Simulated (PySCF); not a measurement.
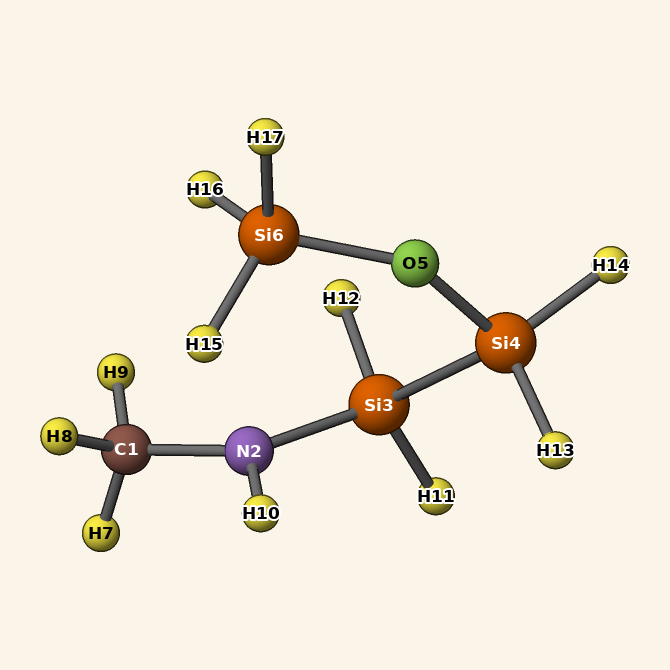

The questions are on isotropic NMR shieldings of the Si atoms. Computed geometry: PBE0-D3(BJ)/def2-SVP optimisation. No frequency run is at hand to confirm it as a minimum. Method: GIAO PBE0/pcSseg-1 NMR shielding, non-relativistic, gas phase (PySCF 2.14.0).

List the isotropic NMR shieldings of the Si atoms.

```json
{"atom": "Si3", "σ (ppm)": "395.2"}
{"atom": "Si4", "σ (ppm)": "380.3"}
{"atom": "Si6", "σ (ppm)": "389.2"}
```

Time and hardware: the PBE0/pcSseg-1 NMR shielding run behind this (17 atoms in its input) needed 24 s (wall time) on one thread (processor not recorded).
